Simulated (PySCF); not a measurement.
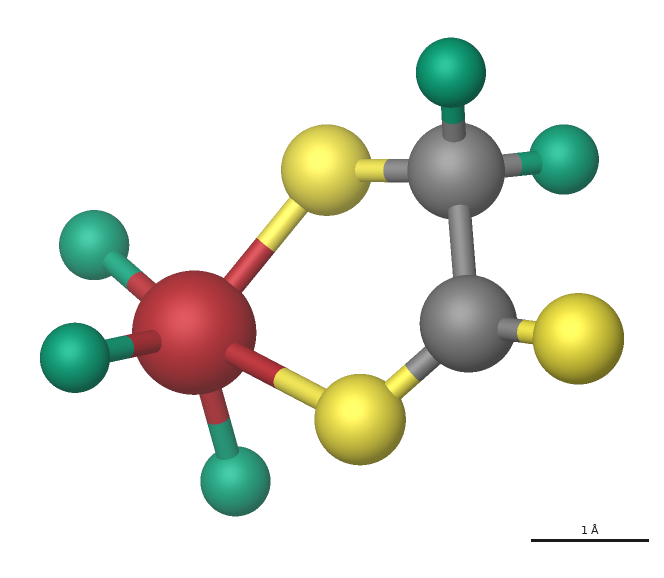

Ball-and-stick drawing of a structure. Every bond is drawn as one stick, whatever its order. Colours: oxygen yellow, carbon grey, germanium red, hydrogen teal.

State: charge −1, singlet. The computed structure is the end point of a GFN2-xTB optimisation. No frequency run is at hand to confirm it as a minimum.

Describe the molecule.

It has 11 atoms: 2 carbon, 5 hydrogen, 1 germanium and 3 oxygen (C₂H₅GeO₃⁻). This geometry has Cs symmetry. Coordination: 2 O bent; 1 C trigonal planar; 1 C tetrahedral; 1 Ge trigonal bipyramidal.

More results for the same structure follow; atom numbers are the same in all pictures, views and colours differ.

Geometry

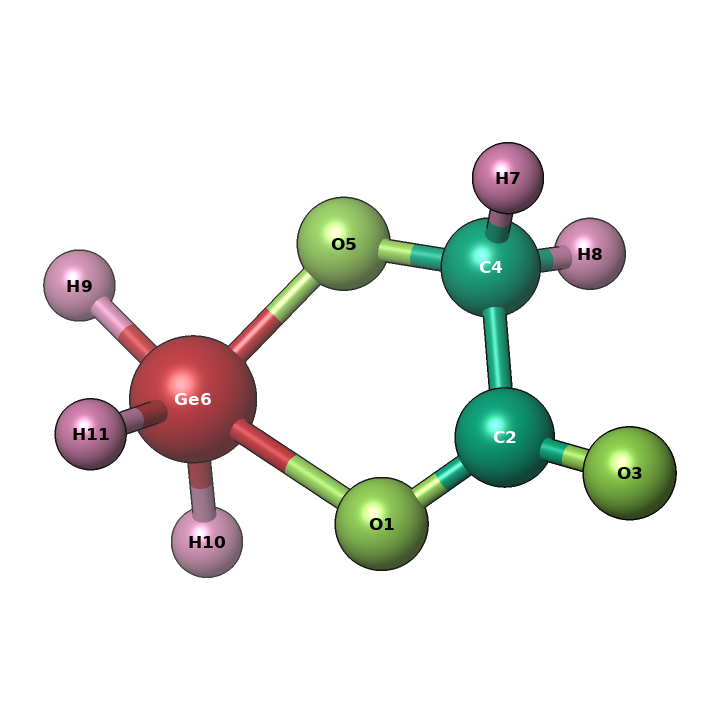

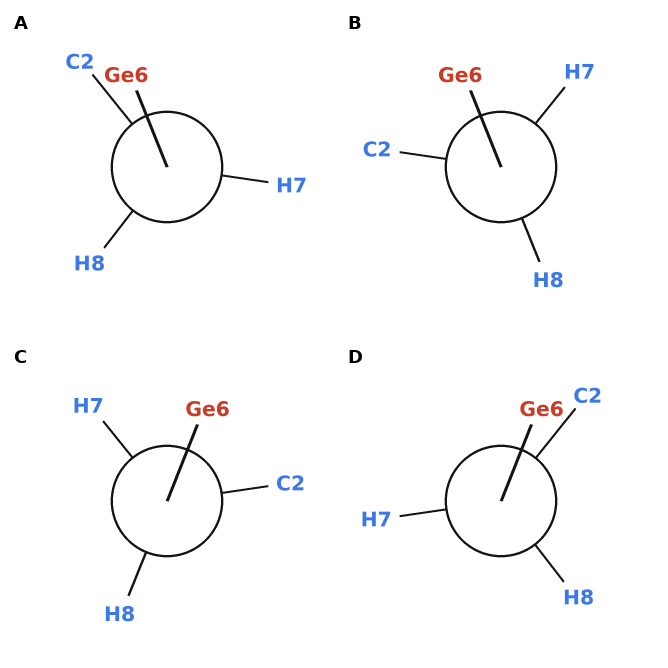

Distant atoms are faded towards the background colour. Bonds that would overlap in a projection are set slightly apart. No frequency run is at hand to confirm it as a minimum.

Question: Which Newman projection shows the view along O5–C4, with O5 in front?

Answer: D. The torsion angle Ge6–O5–C4–C2 is 0°, synperiplanar (eclipsed).

Electronic properties

No frequency run is at hand to confirm it as a minimum. Properties computed with PBE0/def2-SVPD, gas phase (PySCF 2.14.0).

Computed properties:

- HOMO energy (Kohn–Sham orbital): −2.48 eV
- mean static polarisability: 75.7 bohr³

NMR shielding

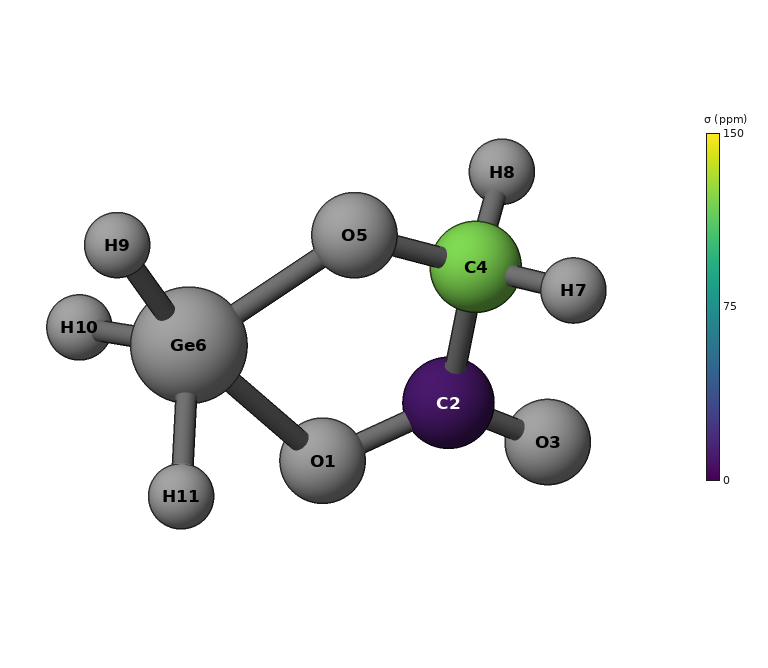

Atoms are coloured by their isotropic NMR shieldings (C only, the others grey). No frequency run is at hand to confirm it as a minimum. Properties computed with GIAO PBE0/pcSseg-1 NMR shielding, non-relativistic, gas phase (PySCF 2.14.0).

Give the isotropic NMR shieldings of the C atoms atom by atom.

```tsv
atom	σ (ppm)
C2	9.5
C4	120.2
```

Charges

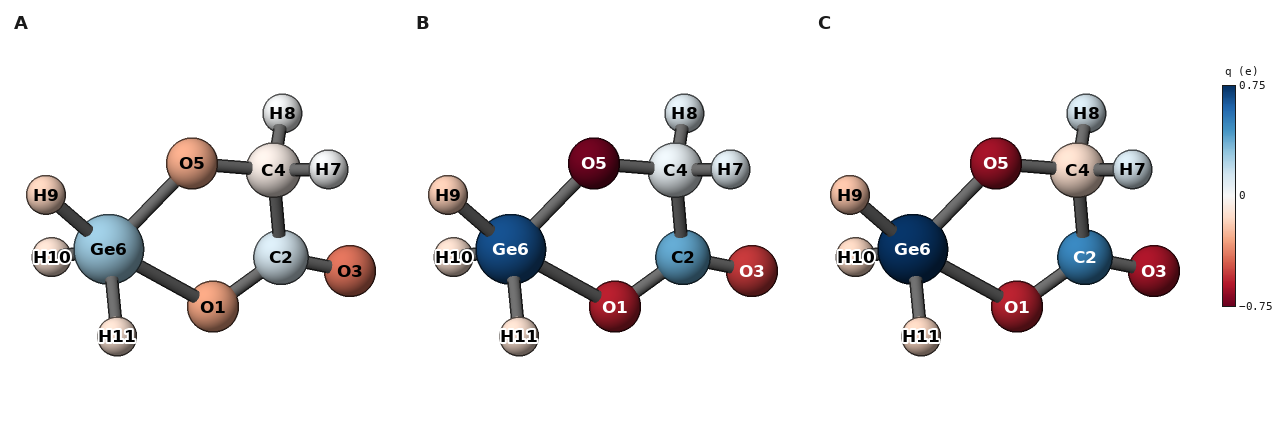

Atomic charges of one calculation by 3 schemes, on one colour scale. No frequency run is at hand to confirm it as a minimum. Method: PBE0/pcSseg-1 (PySCF 2.14.0).

Question: The schemes are Hirshfeld, IAO, Mulliken. Which panel shows which?

Answer: A Hirshfeld, B Mulliken, C IAO.

List the charges (e), one line for each set of equivalent atoms.

```csv
atom,Hirshfeld,Mulliken,IAO
O1,−0.29,−0.58,−0.58
C2,0.13,0.39,0.50
O3,−0.41,−0.53,−0.61
C4,−0.05,0.06,−0.13
O5,−0.28,−0.73,−0.63
Ge6,0.27,0.66,0.73
"H7, H8",0.02,0.08,0.12
H9,−0.17,−0.18,−0.21
"H10, H11",−0.12,−0.12,−0.16
```

Quadrupole coupling

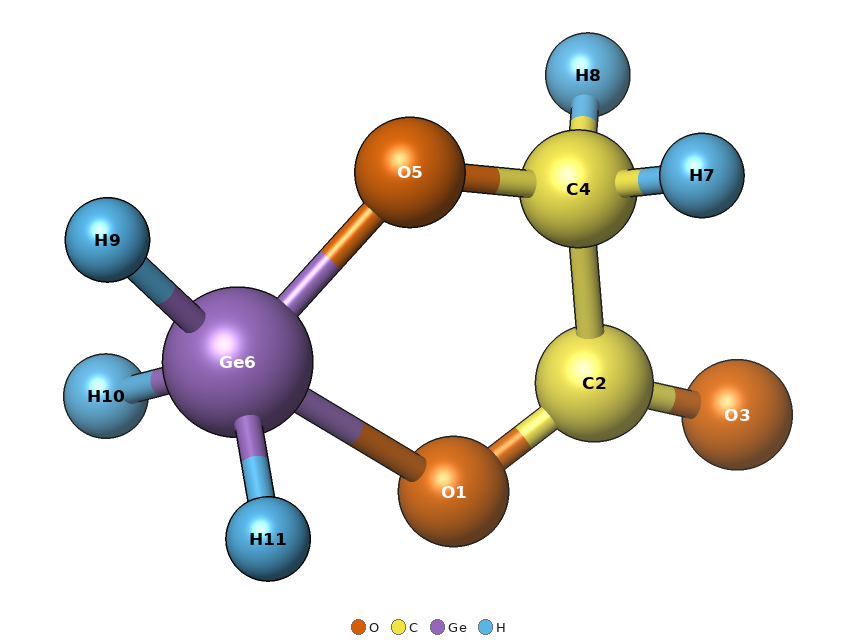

No frequency run is at hand to confirm it as a minimum. Electric field gradients from the ground-state density, PBE0/pcSseg-1 (PySCF 2.14.0), non-relativistic apart from any core potentials.

Give the largest field-gradient component, the quadrupole coupling constant and the asymmetry for 17O at O1 (Q = −25.6 mb), 17O at O3 (Q = −25.6 mb), 17O at O5 (Q = −25.6 mb), 73Ge at Ge6 (Q = −196 mb).

| atom | V_zz (a.u.) | e²qQ/h (MHz) | η |
| --- | --- | --- | --- |
| O1 | 0.885 | −5.32 | 0.86 |
| O3 | −1.463 | 8.80 | 0.21 |
| O5 | 1.717 | −10.33 | 0.58 |
| Ge6 | 1.000 | −46.0 | 0.64 |

Mulliken values depend strongly on the basis set and can even reverse the polarity of a bond. The geometry is semi-empirical. Around Ge such bond lengths and angles can be off by a tenth of an ångström or more and by several degrees, and values that hang on the shape move with them.

Wall time of the runs with 11 atoms in the input: PBE0/pcSseg-1 NMR shielding, 16 s; TDDFT PBE0/def2-SVPD, 24 s. They ran on one thread of Arm Neoverse V1. The times give a sense of scale, and aren't a controlled comparison. The hosts were shared with other jobs.
